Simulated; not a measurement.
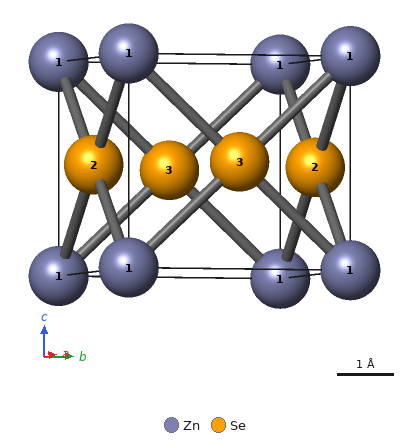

Figure 1. The structure as given in the input (ball-and-stick view of the cell of the calculation, seen at an oblique angle; atoms are numbered from 1 in the order of the input).

**Geometry relaxation of ZnSe$_{2}$**

ZnSe$_{2}$ (P4/mmm, 3 atoms in the cell), computed with DFT, PBE, plane waves, PAW, no spin polarisation.

The structure was made by a generator, so it may or may not be a known phase. Figures and captions count atoms from 1; the log counts them from 0 in places.

## Input
```yaml
crystal:
  lattice:
    - [4.1581964659, 0.0, 0.0]
    - [0.0, 4.1581964659, 0.0]
    - [0.0, 0.0, 3.8344502103]
  atoms:
    - { symbol: Zn, position: [0.0, 0.0, 0.0] }
    - { symbol: Se, position: [0.5, 0.0, 0.5] }
    - { symbol: Se, position: [0.0, 0.5, 0.5] }
basis:
  ecutwfc: 420
kpoints:
  mp_grid: { grid: [12, 12, 12] }
hamiltonian:
  xc: pbe
scf:
  occupations: { method: gaussian, width: 0.1 }
  algorithm: density_mixing
output:
  forces: true
  eigenvalues: true
  stress: true
relax:
  adjacent_minimum: "off"
  f_tol: 0.02
  max_steps: 80
  cell: { stress_tol: 0.05 }
  max_displacement: 0.05
```

Hardware: 1 thread of Intel Xeon @ 2.70GHz, 189 GiB of memory available, shared host.

Launched with:
```bash
dft run input.yaml --threads 1 --pin off --max-ram 2560MiB --backend cpu --events-out ev --progress --plain --runs-dir out
```

## The program's output
```
Engine: dft, x86_64-unknown-linux-gnu
Pseudopotentials: kind: paw
Pseudopotential: Zn, paw, valence charge 12, recommended cutoff 420 eV (normal), Zn.paw
Pseudopotential: Se, paw, valence charge 16, recommended cutoff 420 eV (normal), Se.paw
Functional definition: PBE
  parameter kappa = 0.804
  parameter beta = 0.06672455060314922
  exchange = pbe_x(kappa = kappa, mu = beta*pi^2/3)
  correlation = pbe_c(beta = beta)
Crystal: 3 atoms, lattice volume = 66.300 Å³
Basis set: ecut = 420 eV, 1309 PW (Γ), exchange–correlation on 60×60×54 points (8 copies of the dense FFT grid, shifted against one another)
Bands: 27, of which v1, the nominal top of the filled ones, is band 22 counted from 1 (21 counted from 0)
Symmetry: 16 space group operations
Space group: P4/mmm (ITA 123), of the structure as read, at distance tolerance 4.0e-5 Å
k-points: 196 of 1728
Non-local potential: Zn, projectors of the file, l = 0: 2, l = 1: 2, l = 2: 3, l = 3: 1
Non-local potential: Se, projectors of the file, l = 0: 2, l = 1: 2, l = 2: 3, l = 3: 1
PAW form: soft (Blöchl's): semilocal exchange-correlation on the pseudo side does not see the compensation charge
PAW one-centre angular grid: Zn, 590 points (default); XC on 64 Gauss nodes
PAW one-centre angular grid: Se, 590 points (default); XC on 64 Gauss nodes
Initial density: superposition of atomic densities (neutral atoms: chi_scale 0, normalization atom), corrected by the library's trained network
Initial wavefunctions: pseudopotential atomic-orbital guess
Functional: x = pbe(κ = 0.804, μ = 0.2195149727645171), c = pbe(β = 0.06672455060314922)
SCF iter   1: F=—  HF=-14257.010900 eV  |F-HF|=—  |Δ(HF+E_count)|=         —  Δρ=2.62e-3  dr2=5.11e-3  ethr=1.77e-3  ⟨swp⟩=5.4  Hψ=22174  notcnv=0
preconditioner: auto → LDOS  [metal: Δε(μ)=0.032 eV  Ē_g=10.467 eV  σ=0.100 eV  W_gap=0.18  n_scr=18 (ndim 8)  ℏωp=22.3 eV  f_vac=0.073  D(μ)=0.97/eV (n_scr^D=4)  β→1.0]
SCF iter   2: F=—  HF=-14257.010505 eV  |F-HF|=—  |Δ(HF+E_count)|=   3.95e-4  Δρ=3.11e-3  dr2=3.91e-3  ethr=1.16e-5  ⟨swp⟩=2.0  Hψ=9671  notcnv=0  defer=25
SCF iter   3: F=—  HF=-14257.009119 eV  |F-HF|=—  |Δ(HF+E_count)|=   1.39e-3  Δρ=1.51e-3  dr2=9.16e-4  ethr=8.89e-6  ⟨swp⟩=2.0  Hψ=7135  notcnv=0  defer=33
SCF iter   4: F=—  HF=-14257.008562 eV  |F-HF|=—  |Δ(HF+E_count)|=   5.57e-4  Δρ=2.56e-4  dr2=2.70e-5  ethr=2.08e-6  ⟨swp⟩=2.0  Hψ=6866  notcnv=0  defer=31
SCF iter   5: F=—  HF=-14257.008564 eV  |F-HF|=—  |Δ(HF+E_count)|=   1.51e-6  Δρ=3.32e-5  dr2=6.04e-7  ethr=6.15e-8  ⟨swp⟩=2.0  Hψ=7123  notcnv=0  defer=29
SCF iter   6: F=-14257.008563 eV  HF=-14257.008564 eV  |F-HF|=3.28e-8  |Δ(HF+E_count)|=   1.98e-7  Δρ=6.40e-6  dr2=1.93e-8  ethr=2.27e-10  ⟨swp⟩=7.4  Hψ=27357  notcnv=0
SCF 1 converged in 6 iterations: F = -14257.008563 eV  dr2 = 1.93e-8
  greatest PAW one-centre occupation: 1.000 electrons in one spin orbital (limit 2), on the Se atom at site 1 (counted from 0), in its partial waves of l = 2
relax step   1: F+E_penalty+E_count = -14257.00856349 eV  Δ(F+E_penalty+E_count) = +0.000e0 eV  max|allowed force component| = 8.875e-31 eV/Å  Δτ_max = 0.0000 Å  P = -0.414 GPa  Ω = 66.300 Å³  (6 SCF iters, dr2 threshold 1.00e-7 eV, accepted)
Crystal: 3 atoms, lattice volume = 65.630 Å³
Initial density: handed on by an earlier stage of this run
Initial wavefunctions: those handed on with the density
iter 1 solved again at ethr=4.77e-7 eV; its pass at ethr=3.10e-3 eV (dr2=2.10e-4 eV) is discarded
SCF iter   1: F=—  HF=-14257.009708 eV  |F-HF|=—  |Δ(HF+E_count)|=         —  Δρ=3.82e-4  dr2=1.75e-4  ethr=4.77e-7  ⟨swp⟩=2.7  Hψ=26290  notcnv=0
preconditioner: auto → LDOS  [metal: Δε(μ)=0.009 eV  Ē_g=10.498 eV  σ=0.100 eV  W_gap=0.05  n_scr=18 (ndim 8)  ℏωp=22.5 eV  f_vac=0.072  D(μ)=1.01/eV (n_scr^D=6)  β→1.0]
SCF iter   2: F=—  HF=-14257.009709 eV  |F-HF|=—  |Δ(HF+E_count)|=   6.97e-7  Δρ=4.14e-4  dr2=8.66e-5  ethr=3.97e-7  ⟨swp⟩=2.0  Hψ=7489  notcnv=0
SCF iter   3: F=—  HF=-14257.009683 eV  |F-HF|=—  |Δ(HF+E_count)|=   2.52e-5  Δρ=1.76e-4  dr2=1.29e-5  ethr=1.97e-7  ⟨swp⟩=2.0  Hψ=7227  notcnv=0
SCF iter   4: F=—  HF=-14257.009675 eV  |F-HF|=—  |Δ(HF+E_count)|=   8.19e-6  Δρ=1.75e-5  dr2=2.12e-7  ethr=6.82e-10  ⟨swp⟩=4.4  Hψ=24278  notcnv=0
SCF iter   5: F=-14257.009675 eV  HF=-14257.009675 eV  |F-HF|=6.05e-9  |Δ(HF+E_count)|=   2.24e-8  Δρ=3.61e-6  dr2=8.36e-9  ethr=4.82e-10  ⟨swp⟩=4.9  Hψ=19594  notcnv=0
SCF 2 converged in 5 iterations: F = -14257.009675 eV  dr2 = 8.36e-9
relax step   2: F+E_penalty+E_count = -14257.00967527 eV  Δ(F+E_penalty+E_count) = -1.112e-3 eV  max|allowed force component| = 6.311e-30 eV/Å  Δτ_max = 0.0000 Å  P = +0.136 GPa  Ω = 65.630 Å³  energy of the carried Pulay correction = +1.546e-4 eV  (5 SCF iters, dr2 threshold 3.00e-7 eV, accepted)
Crystal: 3 atoms, lattice volume = 65.800 Å³
iter 1 solved again at ethr=2.91e-8 eV; its pass at ethr=3.10e-3 eV (dr2=1.28e-5 eV) is discarded
SCF iter   1: F=—  HF=-14257.009685 eV  |F-HF|=—  |Δ(HF+E_count)|=         —  Δρ=8.45e-5  dr2=1.07e-5  ethr=2.91e-8  ⟨swp⟩=2.0  Hψ=24968  notcnv=0
preconditioner: auto → LDOS  [metal: Δε(μ)=0.013 eV  Ē_g=10.478 eV  σ=0.100 eV  W_gap=0.07  n_scr=18 (ndim 8)  ℏωp=22.4 eV  f_vac=0.073  D(μ)=1.04/eV (n_scr^D=6)  β→1.0]
SCF iter   2: F=—  HF=-14257.009699 eV  |F-HF|=—  |Δ(HF+E_count)|=   1.40e-5  Δρ=1.24e-4  dr2=6.88e-6  ethr=2.43e-8  ⟨swp⟩=2.0  Hψ=7407  notcnv=0
SCF iter   3: F=—  HF=-14257.009697 eV  |F-HF|=—  |Δ(HF+E_count)|=   2.40e-6  Δρ=3.95e-5  dr2=7.10e-7  ethr=1.56e-8  ⟨swp⟩=2.0  Hψ=7213  notcnv=0
SCF iter   4: F=-14257.009696 eV  HF=-14257.009696 eV  |F-HF|=6.43e-9  |Δ(HF+E_count)|=   4.49e-7  Δρ=3.38e-6  dr2=1.05e-8  ethr=1.16e-10  ⟨swp⟩=3.2  Hψ=21027  notcnv=0
SCF 3 converged in 4 iterations: F = -14257.009696 eV  dr2 = 1.05e-8
relax step   3: F+E_penalty+E_count = -14257.00969632 eV  Δ(F+E_penalty+E_count) = -2.105e-5 eV  max|allowed force component| = 6.245e-31 eV/Å  Δτ_max = 0.0000 Å  P = -0.023 GPa  Ω = 65.800 Å³  energy of the carried Pulay correction = +1.155e-4 eV  (4 SCF iters, dr2 threshold 5.10e-8 eV, accepted)
Initial wavefunctions: pseudopotential atomic-orbital guess (no wavefunctions were taken with the density)
iter 1 solved again at ethr=1.98e-7 eV; its pass at ethr=3.10e-3 eV (dr2=8.72e-5 eV) is discarded
SCF iter   1: F=—  HF=-14257.009562 eV  |F-HF|=—  |Δ(HF+E_count)|=         —  Δρ=1.18e-5  dr2=3.79e-8  ethr=1.98e-7  ⟨swp⟩=2.6  Hψ=33978  notcnv=0
eigensolver tolerance schedule: the retry pair's looser diagonalisation over-reported the residual by 2301.95 of it (diagonalisation noise at 0.17 of the residual, at the tolerance the schedule requests for it); recorded, not acted on — ethr = c·dr2/N_el stays at c = 1.0e-1
preconditioner: auto → LDOS  [metal: Δε(μ)=0.012 eV  Ē_g=10.480 eV  σ=0.100 eV  W_gap=0.07  n_scr=18 (ndim 8)  ℏωp=22.4 eV  f_vac=0.073  D(μ)=1.03/eV (n_scr^D=6)  β→1.0]
SCF iter   2: F=—  HF=-14257.009576 eV  |F-HF|=—  |Δ(HF+E_count)|=   1.40e-5  Δρ=8.33e-6  dr2=2.39e-8  ethr=8.60e-11  ⟨swp⟩=2.6  Hψ=10285  notcnv=0
SCF iter   3: F=—  HF=-14257.009576 eV  |F-HF|=—  |Δ(HF+E_count)|=   2.82e-9  Δρ=9.77e-6  dr2=3.60e-8  ethr=5.43e-11  ⟨swp⟩=2.0  Hψ=9611  notcnv=0
SCF iter   4: F=—  HF=-14257.009576 eV  |F-HF|=—  |Δ(HF+E_count)|=   1.72e-8  Δρ=3.98e-6  dr2=5.80e-9  ethr=5.43e-11  ⟨swp⟩=2.0  Hψ=6642  notcnv=0
SCF iter   5: F=—  HF=-14257.009576 eV  |F-HF|=—  |Δ(HF+E_count)|=   3.33e-9  Δρ=9.46e-7  dr2=3.31e-10  ethr=1.32e-11  ⟨swp⟩=2.0  Hψ=6665  notcnv=0
SCF iter   6: F=-14257.009576 eV  HF=-14257.009576 eV  |F-HF|=3.64e-12  |Δ(HF+E_count)|=  1.71e-10  Δρ=9.88e-8  dr2=3.33e-12  ethr=1.00e-12  ⟨swp⟩=4.7  Hψ=26129  notcnv=0
SCF 4 converged in 6 iterations: F = -14257.009576 eV  dr2 = 3.33e-12
relax step   4: F+E_penalty+E_count = -14257.00957591 eV  Δ(F+E_penalty+E_count) = +1.204e-4 eV  max|allowed force component| = 1.512e-30 eV/Å  Δτ_max = 0.0000 Å  P = -0.022 GPa  Ω = 65.800 Å³  stress off target by 3.76e-2 GPa  SCF on the basis re-selected at this cell (its energy is not comparable with the rows above)  (6 SCF iters)
```

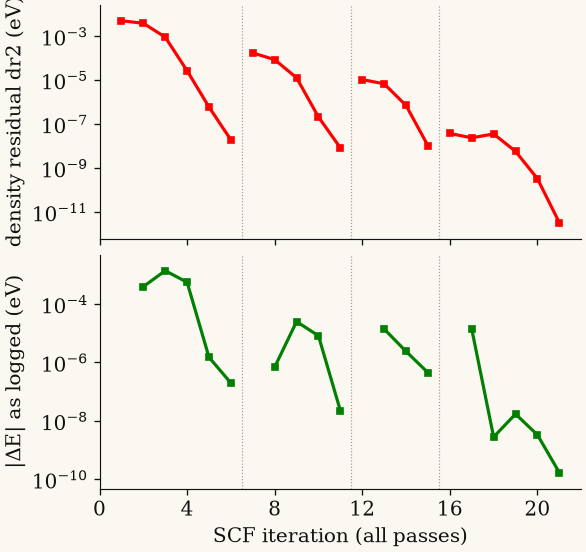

Figure 2. Convergence of the self-consistent field: density residual dr2 and size of the energy change against the SCF iteration. The dotted lines part the SCF passes of the relaxation: geometry steps, rejected trials and re-solves on a re-selected basis. The passes take 6, 5, 4 and 6 iterations.

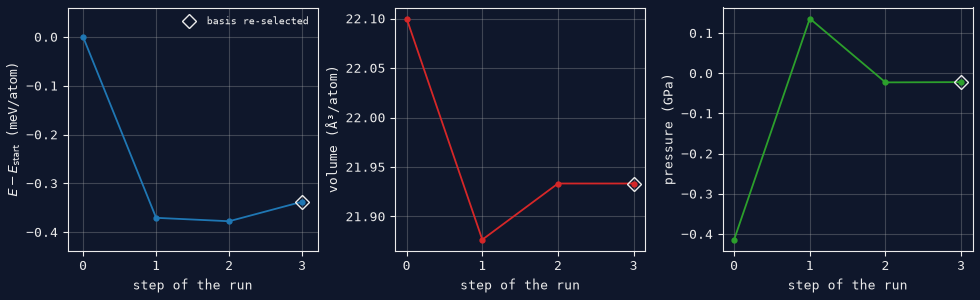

Figure 3. Progress of the relaxation, step by step (the first geometry is step 0 here and step 1 in the log).

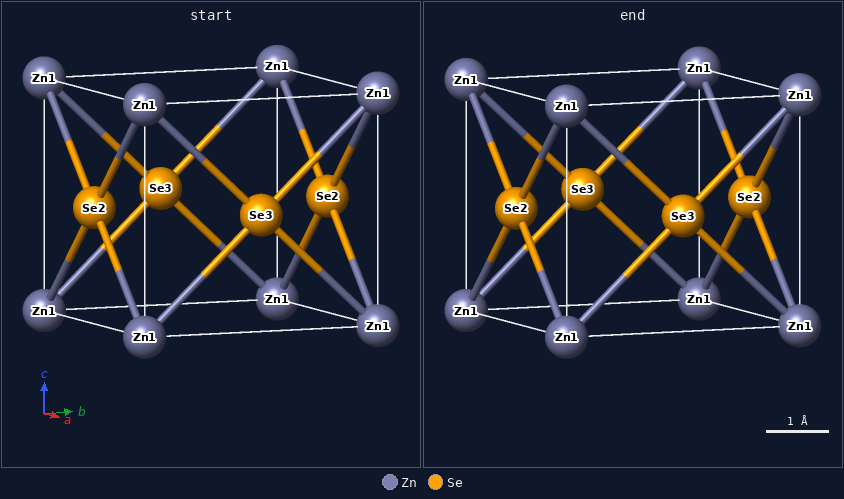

Figure 4. Before (left) and after (right) the relaxation, at one scale (ball-and-stick view of the cell of the calculation, seen slightly off an axis). The atoms keep their places relative to the cell (all moves are under 0.005 Å). Cell: a = b 4.158 → 4.157 Å (0.0 %), c 3.834 → 3.808 Å (−0.7 %). Volume −0.8 %. Distances before and after: Zn1–Se2 2.828 → 2.819 Å. The space group stays P4/mmm (No. 123). The energy falls by 0.4 meV per atom in 2 geometry steps. All forces vanish by symmetry, so only the cell relaxes. The pressure goes from −0.41 to −0.02 GPa. A last SCF at the same geometry on a re-selected plane-wave basis shifts the energy by +0.0 meV per atom. (Atoms are counted from 1 in the order of the input.)

```
basis re-selected at this cell: Δ(F+E_penalty+E_count) = +1.204e-4 eV, ΔP = +0.001 GPa vs the last step (what re-selecting the basis moved, of the pressure what is left beyond the Pulay correction that the steps carried, after the strain that the cell walked since its last selection, with what the two solves' SCF thresholds leave and, on support functions, any second-order correction that the steps lacked; it is no measure of the basis error at this ecutwfc). This SCF's stress stands 3.76e-2 GPa from its target on what of the cell is left free (relax.cell.stress_tol is 5.00e-2 GPa) and its largest allowed force component is 1.51e-30 eV/Å (relax.f_tol is 2.00e-2 eV/Å): within both
SCF converged after 6 iterations
Free energy (F): -14257.009576 eV
Harris-Foulkes:  -14257.009576 eV  (|F-HF|=3.64e-12)
Internal energy: -14257.004408 eV  (E = F + TS)
E sigma→0 (E₀):  -14257.006992 eV
Entropy (-TS):   -0.005167 eV (-1.722 meV/atom)
Fermi energy:    8.776626 eV
--- Per-component energies (eV) ---
  E_band       = -731.972949
  E_kinetic    = 364.550767
  E_local      = -6463.214171  (includes V_loc(G=0)·N_el)
  E_nonlocal   = -573.485300
  E_hartree    = 3075.355843
  E_xc         = -343.565463
  E_vxc        = -245.584243  (∫ρ·V_xc dr)
  E_paw        = -5653.537121  (= ΣΔE_a)
  E_vpaw       = 35.049987  (= ΣTr[D̂ρ^β])
  E_aug_tail   = -0.001580  (compensation charges beyond the density's cutoff)
  E_ewald      = -4663.107384
  E_smearing   = -0.005167  (= −TS)
  E_closure    = -0.000000  (closes the sum)
  Σ components = -14257.009576   (vs F -14257.009576, Δ=0.00e0)
--- Forces (eV/Å), atoms counted from 1 ---
  atom   1  Zn    -0.00000000     0.00000000     0.00000000
  atom   2  Se     0.00000000     0.00000000     0.00000000
  atom   3  Se     0.00000000     0.00000000     0.00000000
  max |Σ_I F_I| component: 1.97e-30 eV/Å
--- Stress (GPa, compression-positive) ---
       -0.037556       0.000000       0.000000
        0.000000      -0.037556       0.000000
        0.000000       0.000000       0.009354
  P = ⅓ Tr σ = -0.0219 GPa (-0.219 kbar)
--- Band table (eV; the first three rows and the last of 196) ---
  k-point 0: bands = ["-39.4521", "-39.4487", "-39.4404", "-39.4282", "-39.3461", "-39.3461", "-39.3148", "-39.3148", "-39.2951", "-39.2866", "-6.2584", "-2.5895", "1.6404", "1.7070", "1.7070", "1.7737", "1.9001", "4.1085", "4.1085", "5.6560", "7.5065", "9.0272", "9.9024", "9.9024", "12.1171", "16.5589", "16.6012"]
  k-point 1: bands = ["-39.4521", "-39.4487", "-39.4404", "-39.4282", "-39.3461", "-39.3461", "-39.3148", "-39.3148", "-39.2951", "-39.2866", "-6.2296", "-2.5666", "1.6472", "1.6812", "1.6812", "1.7744", "1.8804", "4.1758", "4.1758", "5.0856", "8.0694", "8.8954", "9.9260", "9.9260", "12.2988", "16.0121", "16.0121"]
  k-point 2: bands = ["-39.4521", "-39.4487", "-39.4404", "-39.4282", "-39.3462", "-39.3462", "-39.3148", "-39.3148", "-39.2950", "-39.2865", "-6.1485", "-2.5023", "1.6157", "1.6157", "1.6648", "1.7761", "1.8239", "4.1369", "4.3598", "4.3598", "8.5653", "8.9739", "9.9932", "9.9932", "12.8345", "14.7837", "14.7837"]
  k-point 195: bands = ["-39.4445", "-39.4445", "-39.4404", "-39.4404", "-39.3485", "-39.3439", "-39.3172", "-39.3129", "-39.2900", "-39.2900", "-4.0420", "-4.0420", "1.7325", "1.7720", "1.8049", "1.9199", "1.9199", "2.1399", "3.5667", "4.7906", "4.7906", "6.3166", "11.1657", "11.6681", "12.1542", "18.6554", "18.6554"]
--- Relaxed structure (3 steps of the walk, 3 accepted, 1 SCFs on fresh bases) ---
  F+E_penalty+E_count = -14257.00957591 eV   max|allowed force component| = 1.512e-30 eV/Å   (the final SCF, on the basis selected at the relaxed cell)
  cell:  # Å, volume = 65.7999 Å³
    - [4.156707253048159, 0.0, 0.0]
    - [0.0, 4.156707253048159, 0.0]
    - [0.0, 0.0, 3.8082607775035213]
  atoms:
    - { symbol: Zn, position: [-2.8465332378945225e-35, -6.030790758251107e-38, 0.0] }
    - { symbol: Se, position: [0.5, -5.849867035503574e-36, 0.5] }
    - { symbol: Se, position: [-1.25440447771623e-35, 0.5, 0.5] }
```

## Trajectory as extended XYZ (Å, eV, eV/Å), 4 frames, from step=1 to step=4
```
3
Lattice="4.1582 0.0000 0.0000 0.0000 4.1582 0.0000 0.0000 0.0000 3.8344" Properties=species:S:1:pos:R:3:forces:R:3 step=1 energy=-14257.00856 pressure_GPa=-0.41
Zn    0.0000    0.0000    0.0000    0.0000   0.0000   0.0000
Se    2.0791    0.0000    1.9172    0.0000   0.0000   0.0000
Se    0.0000    2.0791    1.9172    0.0000   0.0000   0.0000
3
Lattice="4.1531 0.0000 0.0000 0.0000 4.1531 0.0000 0.0000 0.0000 3.8050" Properties=species:S:1:pos:R:3:forces:R:3 step=2 energy=-14257.00967 pressure_GPa=0.14
Zn    0.0000    0.0000    0.0000    0.0000   0.0000   0.0000
Se    2.0766    0.0000    1.9025    0.0000   0.0000   0.0000
Se    0.0000    2.0766    1.9025    0.0000   0.0000   0.0000
3
Lattice="4.1567 0.0000 0.0000 0.0000 4.1567 0.0000 0.0000 0.0000 3.8083" Properties=species:S:1:pos:R:3:forces:R:3 step=3 energy=-14257.00970 pressure_GPa=-0.02
Zn    0.0000    0.0000    0.0000    0.0000   0.0000   0.0000
Se    2.0784    0.0000    1.9041    0.0000   0.0000   0.0000
Se    0.0000    2.0784    1.9041    0.0000   0.0000   0.0000
3
Lattice="4.1567 0.0000 0.0000 0.0000 4.1567 0.0000 0.0000 0.0000 3.8083" Properties=species:S:1:pos:R:3:forces:R:3 step=4 energy=-14257.00958 pressure_GPa=-0.02
Zn    0.0000    0.0000    0.0000    0.0000   0.0000   0.0000
Se    2.0784    0.0000    1.9041    0.0000   0.0000   0.0000
Se    0.0000    2.0784    1.9041    0.0000   0.0000   0.0000
```

## Results in brief

```json
{"quantity": "outcome", "value": "converged"}
{"quantity": "space group (tolerance 0.01 Å)", "value": "P4/mmm (123)"}
{"quantity": "electrons treated", "value": "44"}
{"quantity": "free energy", "value": "−14257.0096 eV"}
{"quantity": "Fermi energy", "value": "8.777 eV"}
{"quantity": "gap on the k-point mesh", "value": "none (metallic)"}
{"quantity": "pressure", "value": "−0.02 GPa"}
{"quantity": "final volume", "value": "65.80 Å³"}
{"quantity": "largest force (length of the vector) at the end", "value": "under 0.001 eV/Å"}
{"quantity": "final cell", "value": "a = 4.157 Å, b = 4.157 Å, c = 3.808 Å, α = 90.00°, β = 90.00°, γ = 90.00°"}
{"quantity": "wall time", "value": "61 s"}
{"quantity": "peak memory", "value": "0.58 GiB"}
```

## Notes

Settings chosen away from the usual ones: scf.algorithm set to density_mixing; relax.f_tol set to 0.02 (from 0.01); relax.max_displacement set to 0.05.
